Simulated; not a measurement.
# F3HOTi: molecular dynamics, part 2 of 2

The plan is to follow the molecule's vibrations and see whether its bonds hold. The start is relaxed first. Runs: 100 steps of 0.25 fs at constant energy, with velocities drawn for 200 K; 100 steps of 0.5 fs under a Nosé-Hoover thermostat at 700 K; 100 steps of 1 fs at constant energy, with velocities drawn for 3000 K.

RHF/def2-SVP. The steps go on from the part before.

## Step 9: What the atoms did

One step in 6; energies are changes from step 0:

| time (fs) | T (K) | potential energy change (meV/atom) | conserved energy change (meV/atom) |
| --- | --- | --- | --- |
| 0.0 | 700 | 0.0 | 0.00 |
| 3.0 | 642 | 5.0 | 0.01 |
| 6.0 | 515 | 15.9 | -0.02 |
| 9.0 | 415 | 24.5 | -0.02 |
| 12.0 | 366 | 28.8 | 0.02 |
| 15.0 | 365 | 28.9 | 0.02 |
| 18.0 | 396 | 26.2 | -0.03 |
| 21.0 | 379 | 27.6 | -0.04 |
| 24.0 | 307 | 34.0 | 0.01 |
| 27.0 | 258 | 38.2 | 0.03 |
| 30.0 | 279 | 36.4 | -0.01 |
| 33.0 | 369 | 28.6 | -0.03 |
| 36.0 | 475 | 19.6 | 0.00 |
| 39.0 | 517 | 16.0 | 0.01 |
| 42.0 | 538 | 14.2 | -0.02 |
| 45.0 | 512 | 16.5 | -0.04 |
| 48.0 | 487 | 18.7 | 0.01 |
| 50.0 | 519 | 16.0 | -0.02 |

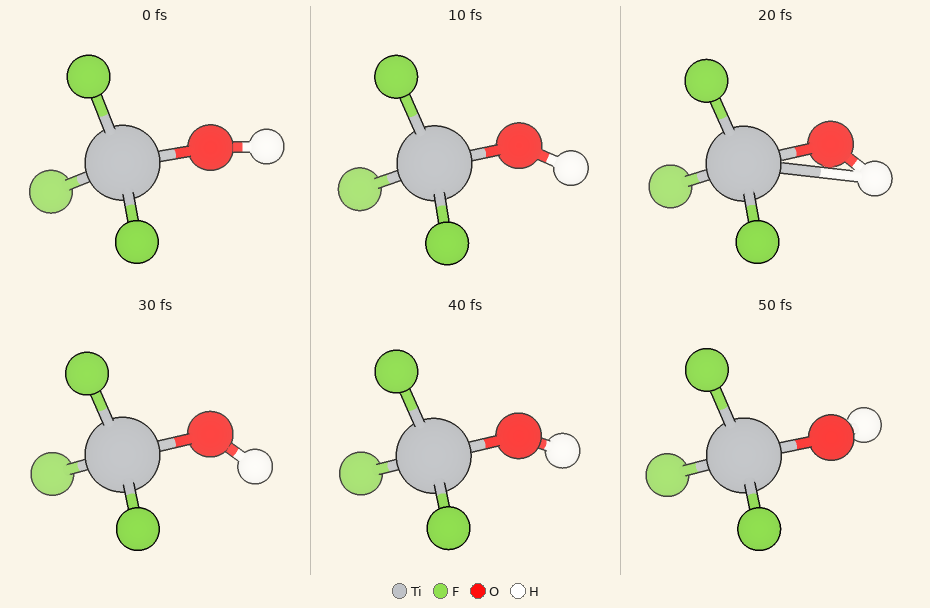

The system at six times, viewed from a chosen angle. Sticks join atoms within a bonding distance in each frame.

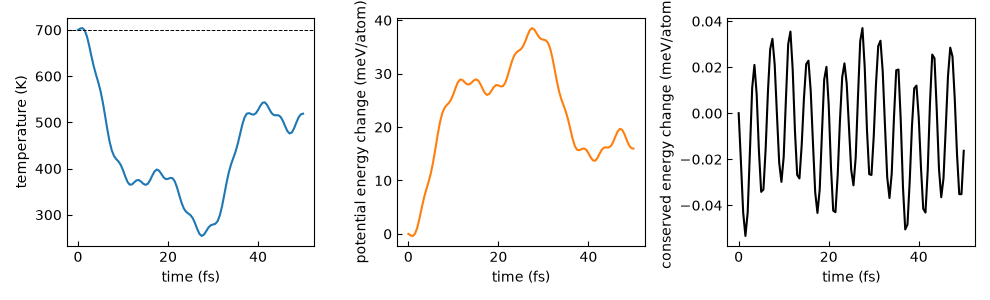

Time series of the run, each on its own scale. The dashed line is the set temperature.

## Step 10: Frames from the trajectory

Positions (Å) and forces (eV/Å):

```xyz
6
time_fs=6.0 T=515 dE=0.0954
Ti   -0.030    0.002    0.099    1.413    2.135    1.452
F     0.208    0.280    1.864   -0.459   -0.409   -1.853
F     1.557   -0.111   -0.603   -0.433    0.075    0.146
F    -0.852    1.382   -0.618    0.337   -0.828    0.411
O    -0.836   -1.445   -0.276   -1.458   -1.091   -0.475
H    -1.612   -1.832   -0.683    0.599    0.117    0.319
6
time_fs=12.5 T=370 dE=0.1704
Ti   -0.043    0.009    0.100    1.939    1.636    0.661
F     0.223    0.288    1.842   -0.524   -0.400   -1.602
F     1.578   -0.139   -0.588   -1.302    0.261    0.443
F    -0.872    1.411   -0.607    0.544   -1.315    0.538
O    -0.818   -1.488   -0.276   -0.207    0.248    0.237
H    -1.572   -1.659   -0.809   -0.450   -0.430   -0.278
6
time_fs=19.0 T=381 dE=0.1651
Ti   -0.040    0.029    0.105    1.011   -0.446   -0.912
F     0.228    0.288    1.788   -0.291   -0.102    0.050
F     1.573   -0.161   -0.565   -1.011    0.409    0.288
F    -0.882    1.413   -0.585    0.398   -0.914    0.324
O    -0.818   -1.528   -0.278    0.684    1.509    0.882
H    -1.509   -1.607   -0.900   -0.791   -0.456   -0.631
6
time_fs=25.0 T=299 dE=0.2075
Ti   -0.031    0.045    0.104   -0.411   -2.066   -2.108
F     0.227    0.286    1.740    0.038    0.241    2.124
F     1.551   -0.174   -0.538    0.252    0.386   -0.271
F    -0.883    1.398   -0.559   -0.028    0.028   -0.138
O    -0.820   -1.535   -0.276   -0.131    1.581   -0.007
H    -1.461   -1.676   -0.970    0.280   -0.170    0.400
6
time_fs=31.0 T=286 dE=0.2148
Ti   -0.024    0.047    0.090   -1.317   -2.263   -1.058
F     0.226    0.288    1.727    0.068    0.269    2.288
F     1.533   -0.180   -0.516    1.662    0.237   -0.918
F    -0.885    1.384   -0.535   -0.428    0.849   -0.585
O    -0.822   -1.508   -0.270   -0.663    0.634   -0.688
H    -1.389   -1.827   -0.984    0.678    0.273    0.962
6
time_fs=37.5 T=519 dE=0.0944
Ti   -0.025    0.032    0.066   -0.405   -0.368    1.457
F     0.225    0.295    1.756   -0.220   -0.068    0.290
F     1.546   -0.182   -0.511    1.585    0.172   -0.981
F    -0.895    1.384   -0.520   -0.357    0.759   -0.634
O    -0.827   -1.458   -0.263   -0.767   -0.639   -0.520
H    -1.267   -2.014   -0.898    0.165    0.145    0.388
6
time_fs=44.0 T=515 dE=0.0971
Ti   -0.030    0.014    0.054    1.385    1.901    2.310
F     0.220    0.301    1.792   -0.418   -0.387   -1.268
F     1.590   -0.180   -0.525   -0.087    0.219   -0.385
F    -0.912    1.399   -0.519    0.178   -0.169   -0.266
O    -0.848   -1.420   -0.265   -0.792   -0.925   -0.146
H    -1.127   -2.187   -0.721   -0.267   -0.639   -0.244
6
time_fs=50.0 T=519 dE=0.0959
Ti   -0.025    0.010    0.059    1.453    1.741    1.398
F     0.208    0.299    1.803   -0.380   -0.464   -1.588
F     1.631   -0.174   -0.546   -1.364    0.264    0.181
F    -0.925    1.411   -0.523    0.674   -0.910    0.108
O    -0.889   -1.418   -0.278   -0.266   -0.227   -0.029
H    -1.004   -2.323   -0.505   -0.118   -0.405   -0.071
```

On run 2: Against a set 700 K the second half averages 428 K, going from 299 to 519 K over that half; 24 meV/atom has gone into potential energy, and a thermostat that acts over some 300 fs has not made it up in 50 fs. The conserved energy strays from its start by at most 0.05 meV/atom, 0.1 % of the mean kinetic energy, which is good for a step of 0.5 fs. No bond forms or breaks.

## Step 11: Run 3

100 steps of 1 fs at constant energy, with velocities drawn for 3000 K, from the relaxed start.

The input, input.yaml:

```yaml
crystal:
  periodic: [false, false, false]
  atoms:
    - { symbol: Ti, position_ang: [-0.009062, 0.010241, 0.09067] }
    - { symbol: F, position_ang: [0.154789, 0.250948, 1.796985] }
    - { symbol: F, position_ang: [1.572024, -0.085663, -0.607565] }
    - { symbol: F, position_ang: [-0.828974, 1.378513, -0.581541] }
    - { symbol: O, position_ang: [-0.893262, -1.435573, -0.231195] }
    - { symbol: H, position_ang: [-1.395015, -2.224265, -0.362553] }
basis:
  gaussian: { orbitals: def2-SVP }
hamiltonian:
  xc: hf
md:
  timestep: 1.0
  n_steps: 100
  ensemble: nve
  temperature: 3000.0
  initial_velocities: maxwell_boltzmann
  seed: 825635
```

Run with:

```bash
$ dft run input.yaml --threads 1 --pin off --max-ram 2048MiB --backend cpu --events-out ev --progress --plain --runs-dir out
```

Standard output, shortened:

```text
Warning: RAYON_NUM_THREADS=1 ignored (pool sized by the plan → 1); use --threads N
[...]
Functional definition: HF
[...]
1006 factors; integrals over basis functions are off by at most 3.6e-4 eV
[...]
mean field -33252.26506826 eV, -1221.9982020637 hartree, gradient 8.0e-5 eV, S^2 0.000000; 0 other end points of the search recorded, 0 dependent functions left out
[...]
reference -33252.26506826 eV, -1221.9982020637 hartree; 29, 29 occupied and 63, 63 virtual orbitals, 1006 factors
md step     0: t =     0.00 fs  T =  3000.0 K  F+E_penalty+E_count = -33252.26506826 eV  E_kin = 1.551120 eV  conserved = -33250.71394827 eV  (38 SCF iters)
[...]
md step    12: t =    12.00 fs  T =  1874.1 K  F+E_penalty+E_count = -33251.67600038 eV  E_kin = 0.968990 eV  conserved = -33250.70701032 eV  (41 SCF iters)
[...]
md step    24: t =    24.00 fs  T =   751.4 K  F+E_penalty+E_count = -33251.09764347 eV  E_kin = 0.388529 eV  conserved = -33250.70911475 eV  (42 SCF iters)
[...]
md step    36: t =    36.00 fs  T =  1052.7 K  F+E_penalty+E_count = -33251.25045071 eV  E_kin = 0.544290 eV  conserved = -33250.70616111 eV  (42 SCF iters)
[...]
md step    48: t =    48.00 fs  T =  1376.1 K  F+E_penalty+E_count = -33251.41697547 eV  E_kin = 0.711502 eV  conserved = -33250.70547309 eV  (40 SCF iters)
md step    49: t =    49.00 fs  T =  1405.6 K  F+E_penalty+E_count = -33251.42494184 eV  E_kin = 0.726764 eV  conserved = -33250.69817788 eV  (41 SCF iters)
```

## Step 12: The log goes on: dynamics from the start

Output, continued, shortened:

```text
md step    50: t =    50.00 fs  T =  1577.1 K  F+E_penalty+E_count = -33251.52439388 eV  E_kin = 0.815416 eV  conserved = -33250.70897790 eV  (41 SCF iters)
[...]
md step    62: t =    62.00 fs  T =  1638.8 K  F+E_penalty+E_count = -33251.55383076 eV  E_kin = 0.847342 eV  conserved = -33250.70648921 eV  (42 SCF iters)
[...]
md step    74: t =    74.00 fs  T =  1939.1 K  F+E_penalty+E_count = -33251.71282841 eV  E_kin = 1.002586 eV  conserved = -33250.71024212 eV  (42 SCF iters)
[...]
md step    86: t =    86.00 fs  T =  1920.4 K  F+E_penalty+E_count = -33251.69890155 eV  E_kin = 0.992946 eV  conserved = -33250.70595573 eV  (40 SCF iters)
[...]
md step    98: t =    98.00 fs  T =  1559.1 K  F+E_penalty+E_count = -33251.51675217 eV  E_kin = 0.806113 eV  conserved = -33250.71063946 eV  (41 SCF iters)
[...]
md step    99: t =    99.00 fs  T =  1368.8 K  F+E_penalty+E_count = -33251.41599506 eV  E_kin = 0.707699 eV  conserved = -33250.70829628 eV  (40 SCF iters)
[...]
md step   100: t =   100.00 fs  T =  1119.8 K  F+E_penalty+E_count = -33251.28126186 eV  E_kin = 0.578984 eV  conserved = -33250.70227750 eV  (66 SCF iters)
Total energy: -33251.28126186 eV, -1221.9620478456 hartree
Atom 0 at     0.046879    -0.086490     0.120638 Å, force     2.925300     1.762902     0.560184 eV/Å
Atom 1 at    -0.024638     0.410422     1.750277 Å, force     0.695414    -0.757806     1.800241 eV/Å
Atom 2 at     1.534114    -0.021960    -0.851294 Å, force    -0.475991    -0.428794     0.588951 eV/Å
Atom 3 at    -0.717394     1.329533    -0.311754 Å, force    -1.432682     1.907750    -1.799431 eV/Å
Atom 4 at    -0.952348    -1.403536    -0.241363 Å, force    -1.711019    -1.886453    -3.740529 eV/Å
Atom 5 at    -1.120384    -1.422482    -1.235065 Å, force    -0.001022    -0.597599     2.590584 eV/Å
Dipole moment:    -0.105487    -0.502160    -0.325766 e Å
```

Run time: 3.4 min. Hardware: 1 thread of Arm Neoverse V1, shared host; peak memory 0.18 GiB.

## Step 13: Frames and traces

The trajectory, every 6 steps (energies from step 0):

| time (fs) | T (K) | potential energy change (meV/atom) | total energy change (meV/atom) |
| --- | --- | --- | --- |
| 0.0 | 3000 | 0.0 | 0.00 |
| 6.0 | 2182 | 72.6 | 2.11 |
| 12.0 | 1874 | 98.2 | 1.16 |
| 18.0 | 1668 | 116.2 | 1.40 |
| 24.0 | 751 | 194.6 | 0.81 |
| 30.0 | 327 | 232.3 | 1.97 |
| 36.0 | 1053 | 169.1 | 1.30 |
| 42.0 | 1441 | 135.3 | 0.95 |
| 48.0 | 1376 | 141.3 | 1.41 |
| 54.0 | 2002 | 87.1 | 1.09 |
| 60.0 | 1822 | 103.3 | 1.76 |
| 66.0 | 1340 | 143.9 | 0.88 |
| 72.0 | 1695 | 113.9 | 1.41 |
| 78.0 | 2074 | 81.1 | 1.29 |
| 84.0 | 1900 | 96.6 | 1.81 |
| 90.0 | 2076 | 80.1 | 0.50 |
| 96.0 | 1807 | 104.4 | 1.53 |
| 100.0 | 1120 | 164.0 | 1.94 |

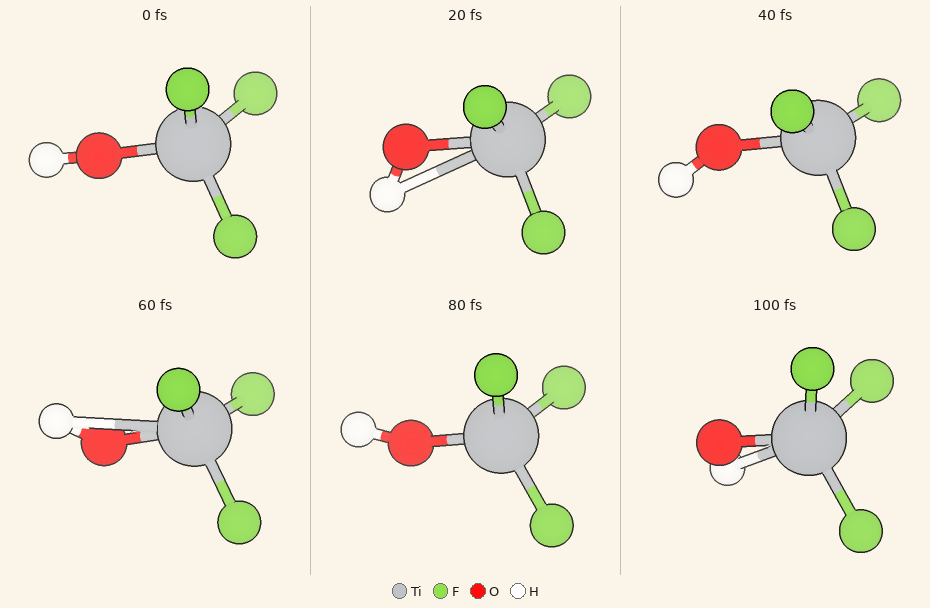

The system at six times, viewed from a chosen angle. Sticks join atoms within a bonding distance in each frame.

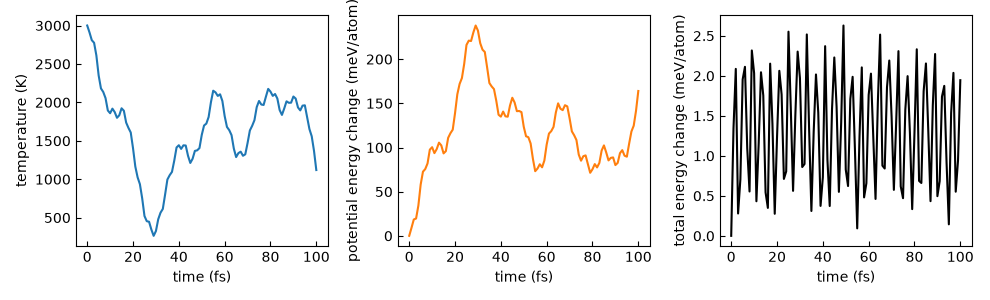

Traces against time; each panel has its own scale.

## Step 14: Positions and forces

Extended XYZ, with forces in eV/Å:

```xyz
6
time_fs=12.0 T=1874 dE=0.5891
Ti   -0.016    0.097    0.071   -3.958   -2.685   -0.486
F     0.256    0.035    1.721    0.087    0.865    2.362
F     1.534   -0.087   -0.464    2.949   -0.121   -1.620
F    -0.868    1.401   -0.714    0.097    0.279    0.159
O    -0.926   -1.466   -0.074    0.631    0.162   -1.585
H    -1.030   -2.224   -0.683    0.195    1.500    1.170
6
time_fs=25.0 T=522 dE=1.2966
Ti   -0.104    0.116    0.048    4.390    0.220    2.564
F     0.359   -0.123    1.771   -1.119    1.565   -1.339
F     1.645   -0.090   -0.416   -2.678    0.376   -0.410
F    -0.900    1.437   -0.839    0.359   -0.800    0.763
O    -0.898   -1.392    0.025   -1.214    1.173    0.777
H    -0.698   -1.925   -0.679    0.262   -2.534   -2.354
6
time_fs=38.0 T=1243 dE=0.9178
Ti   -0.078    0.128    0.093    1.109   -0.743   -0.259
F     0.380   -0.154    1.750   -0.624    1.403    0.432
F     1.584   -0.064   -0.413   -0.934    0.300   -0.659
F    -0.900    1.413   -0.900    0.791   -1.030    1.430
O    -0.914   -1.371   -0.031   -0.218   -2.162   -2.101
H    -0.885   -2.267   -0.463   -0.124    2.232    1.156
6
time_fs=50.0 T=1577 dE=0.7407
Ti   -0.029    0.121    0.134   -4.486   -2.459   -1.419
F     0.352   -0.080    1.766   -0.015    0.743    2.327
F     1.482   -0.022   -0.471    3.573   -0.192   -1.768
F    -0.848    1.321   -0.855    0.107    0.446    0.733
O    -0.952   -1.381   -0.188    0.994    2.564   -0.279
H    -1.183   -2.238    0.076   -0.173   -1.103    0.406
6
time_fs=62.0 T=1639 dE=0.7112
Ti   -0.060    0.051    0.141    4.294   -0.073    0.614
F     0.310    0.051    1.907   -0.910    0.181   -1.494
F     1.556    0.012   -0.624   -1.512   -0.163    0.779
F    -0.793    1.265   -0.763   -0.981    1.754   -0.320
O    -0.959   -1.327   -0.331   -1.175   -2.015    2.222
H    -1.249   -1.832    0.468    0.284    0.316   -1.800
6
time_fs=75.0 T=2018 dE=0.5104
Ti    0.008   -0.025    0.156    0.644    1.609   -0.795
F     0.202    0.204    1.954   -0.375   -0.485   -2.462
F     1.549    0.032   -0.739   -1.398   -0.481    1.253
F    -0.790    1.310   -0.663    0.507   -0.714    1.149
O    -1.010   -1.350   -0.393    0.031   -0.549    1.707
H    -1.553   -1.962    0.128    0.591    0.619   -0.851
6
time_fs=88.0 T=1995 dE=0.5297
Ti    0.088   -0.057    0.151   -5.447   -0.446   -0.902
F     0.064    0.324    1.823    0.598   -0.235    0.924
F     1.464    0.015   -0.774    2.890   -0.229   -1.104
F    -0.757    1.320   -0.485    0.290   -0.173    0.198
O    -1.019   -1.389   -0.334    2.814    2.174    1.747
H    -1.598   -1.962   -0.754   -1.145   -1.091   -0.863
6
time_fs=100.0 T=1120 dE=0.9838
Ti    0.047   -0.086    0.121    2.925    1.763    0.560
F    -0.025    0.410    1.750    0.695   -0.758    1.800
F     1.534   -0.022   -0.851   -0.476   -0.429    0.589
F    -0.717    1.329   -0.312   -1.433    1.908   -1.799
O    -0.952   -1.403   -0.241   -1.711   -1.887   -3.740
H    -1.120   -1.423   -1.235   -0.001   -0.598    2.591
```

On run 3: The temperature starts at 3000 K and averages 1807 K in the second half, where it ranges from 1120 to 2176 K; a mean near half the start is what vibrations about a minimum give, since they share energy equally between motion and strain. The total energy strays from its start by at most 2.63 meV/atom, 1.9 % of the mean kinetic energy, so a step of 1 fs is short enough over this time. No bond forms or breaks.

## Step 15: Outcome

The summary covers parts 1 to 2.

| quantity | value |
| --- | --- |
| relaxation of the start | 8 moves, 1.215 eV lower |
| run 1: length | 100 steps of 0.25 fs |
| run 1: temperature, first and last step | 200 and 65 K |
| run 1: temperature, second half | mean 116 K, from 65 to 154 K |
| run 1: potential energy, second half | +7 meV/atom from this run's first step |
| run 1: largest change of the total energy | 0.03 meV/atom |
| run 1: bonds formed or broken | 0 |
| run 2: length | 100 steps of 0.5 fs |
| run 2: temperature, first and last step | 700 and 519 K |
| run 2: temperature, second half | mean 428 K, from 254 to 543 K |
| run 2: potential energy, second half | +24 meV/atom from this run's first step |
| run 2: largest change of the conserved energy | 0.05 meV/atom |
| run 2: bonds formed or broken | 0 |
| run 3: length | 100 steps of 1 fs |
| run 3: temperature, first and last step | 3000 and 1120 K |
| run 3: temperature, second half | mean 1807 K, from 1120 to 2176 K |
| run 3: potential energy, second half | +104 meV/atom from this run's first step |
| run 3: largest change of the total energy | 2.63 meV/atom |
| run 3: bonds formed or broken | 0 |

**Reading.** Mean temperatures of the second halves: 116 K, 428 K, 1807 K. No bond formed or broke in any run. A run of 100 fs with 6 atoms shows the motion but fixes no equilibrium value. The nuclei move classically, without zero-point motion, which matters most for hydrogen.
